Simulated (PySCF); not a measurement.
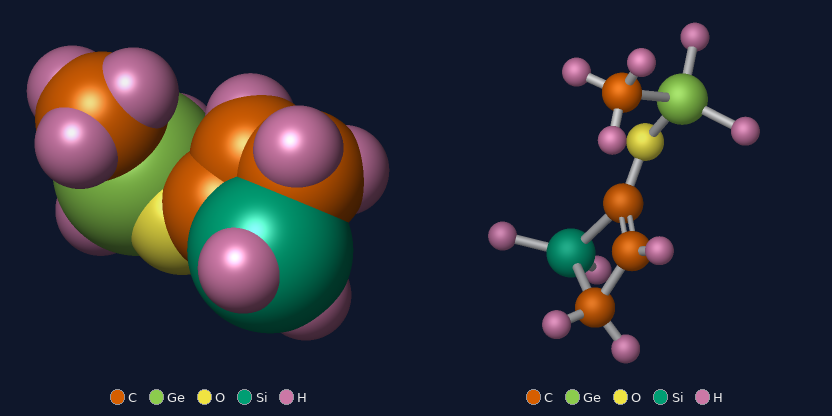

Two views of one molecule.

The geometry was computed by an optimisation with GFN2-xTB. No frequency run is at hand to confirm it as a minimum.

What does the picture show?

Formula C₄H₁₀GeOSi. Its SMILES string is `[CH3][GeH2][O]C1=CC[SiH2]1`. Among its groups: alkene, Si–H bond. The point group is C1. Coordination, clear cases only: 1 C tetrahedral; 1 Ge tetrahedral; 1 O bent; 1 C trigonal planar.

More results for the same structure follow; atom numbers are the same in all pictures, views and colours differ.

**Geometry**

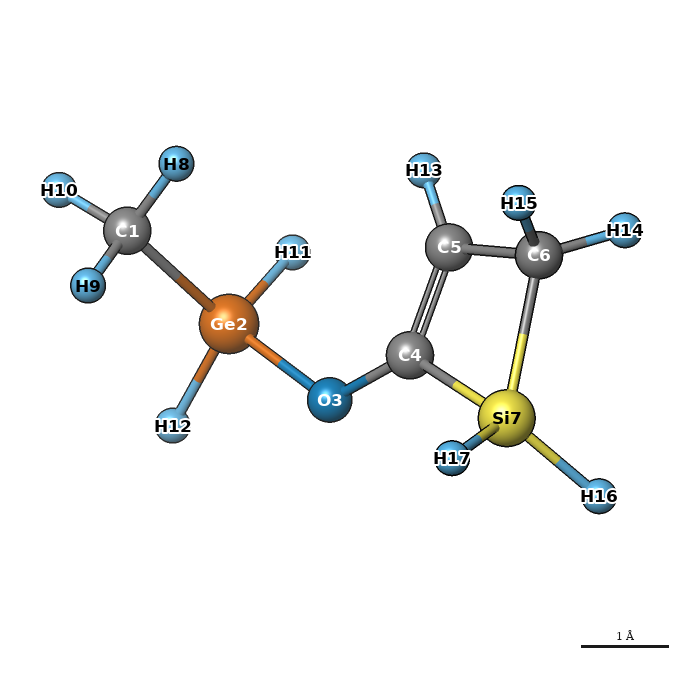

Atoms carry their numbers in the input. No frequency run is at hand to confirm it as a minimum.

What are the angles C1–Ge2–O3, Ge2–C1–H10, O3–Ge2–H11, O3–C4–C5, O3–C4–Si7, C4–Si7–C6, C4–Si7–H17, C5–C4–Si7, C5–C6–Si7, C5–C6–H15, C6–Si7–H17, Si7–C6–H15?

```
     angle  degrees
 C1–Ge2–O3    109.7
Ge2–C1–H10    111.3
O3–Ge2–H11    109.6
  O3–C4–C5    131.2
 O3–C4–Si7    134.1
 C4–Si7–C6     72.4
C4–Si7–H17    117.6
 C5–C4–Si7     94.7
 C5–C6–Si7     88.0
 C5–C6–H15    113.3
C6–Si7–H17    116.2
Si7–C6–H15    117.3
```

**Dipole moment**

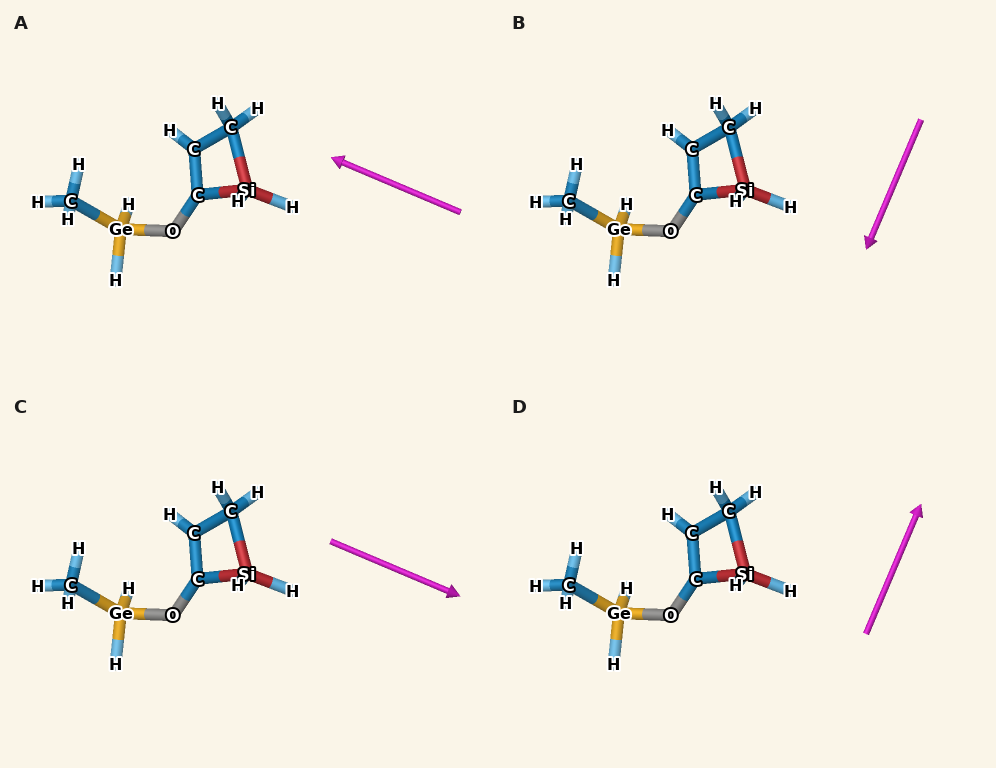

The same molecule four times, each with an arrow. No frequency run is at hand to confirm it as a minimum. Method: B3LYP/pcJ-1 (pcSseg-1 on Ge), gas phase (PySCF 2.14.0).

> Which arrow points along the dipole moment, from the negative to the positive end?

A. The dipole moment is 1.57 D.

**Quadrupole coupling**

No frequency run is at hand to confirm it as a minimum. Electric field gradients from the ground-state density, B3LYP/pcJ-1 (pcSseg-1 on Ge) (PySCF 2.14.0), non-relativistic apart from any core potentials.

Give the largest field-gradient component, the quadrupole coupling constant and the asymmetry for 73Ge at Ge2 (Q = −196 mb), 17O at O3 (Q = −25.6 mb), 2H at H8 (Q = 2.86 mb), 2H at H9 (Q = 2.86 mb).

| atom | V_zz (a.u.) | e²qQ/h (MHz) | η |
| --- | --- | --- | --- |
| Ge2 | 1.651 | −76.0 | 0.12 |
| O3 | 1.612 | −9.70 | 0.30 |
| H8 | 0.307 | 0.207 | 0.00 |
| H9 | 0.307 | 0.206 | 0.01 |

**Spin–spin coupling**

No frequency run is at hand to confirm it as a minimum. Properties computed with B3LYP/pcJ-1 (pcSseg-1 on Ge) indirect spin-spin coupling, non-relativistic, gas phase (PySCF 2.14.0). Isotopes: 13C, 1H, 17O, 29Si.

Give the spin–spin coupling constants of these pairs, with the number of bonds between them: C4/Si7, C6/Si7, Si7/H16, Si7/H17, O3/Si7, C5/Si7, Si7/H14, Si7/H15, Si7/H13.

| pair | bonds apart | J (Hz) |
| --- | --- | --- |
| C4, Si7 | 1 | −66.7 |
| C6, Si7 | 1 | −43.5 |
| Si7, H16 | 1 | −223.7 |
| Si7, H17 | 1 | −221.2 |
| O3, Si7 | 2 | 16.4 |
| C5, Si7 | 2 | −3.5 |
| Si7, H14 | 2 | 5.1 |
| Si7, H15 | 2 | 4.6 |
| Si7, H13 | 3 | −26.9 |

The geometry is semi-empirical. Around Ge, Si such bond lengths and angles can be off by a tenth of an ångström or more and by several degrees, and values that hang on the shape move with them.

Time and hardware: the PySCF run behind this (17 atoms in its input) took 3.7 min (wall time) on one thread (processor not recorded).
